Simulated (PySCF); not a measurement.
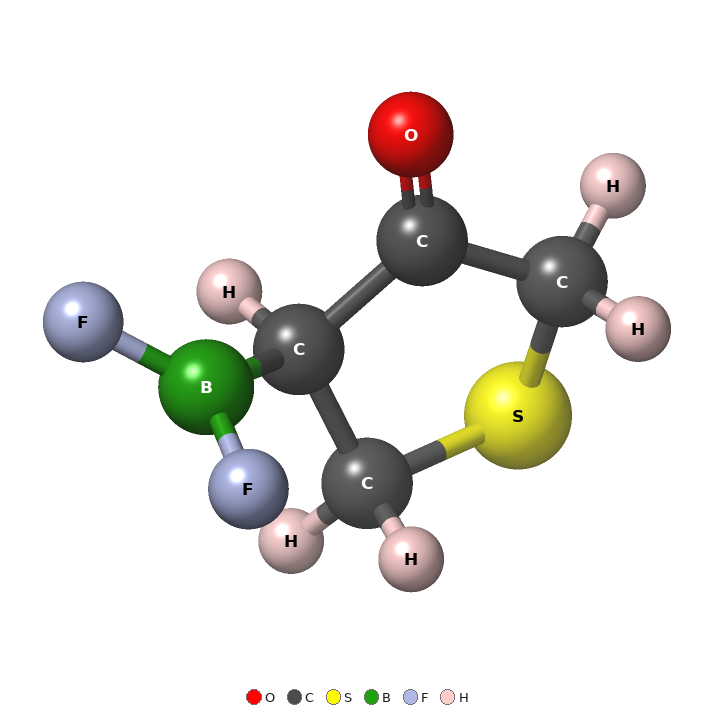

The geometry was computed by an optimisation with GFN2-xTB. No frequency run is at hand to confirm it as a minimum. Level of theory: B3LYP/def2-SVPD, gas phase (PySCF 2.14.0). Excitations: vertical, linear response.

**What is the HOMO energy (Kohn–Sham orbital)?**

−6.73 eV.

**What is the brightest of the 8 lowest singlets?**

6.64 eV.

**Give the mean static polarisability at this level.**

79.4 bohr³.

**Estimate the dipole moment.**

2.18 D.

The geometry is semi-empirical. Around B such bond lengths and angles can be off by a tenth of an ångström or more and by several degrees, and values that hang on the shape move with them.

Timing: the TDDFT B3LYP/def2-SVPD run behind this (14 atoms in its input) took 56 s on one thread (processor not recorded).
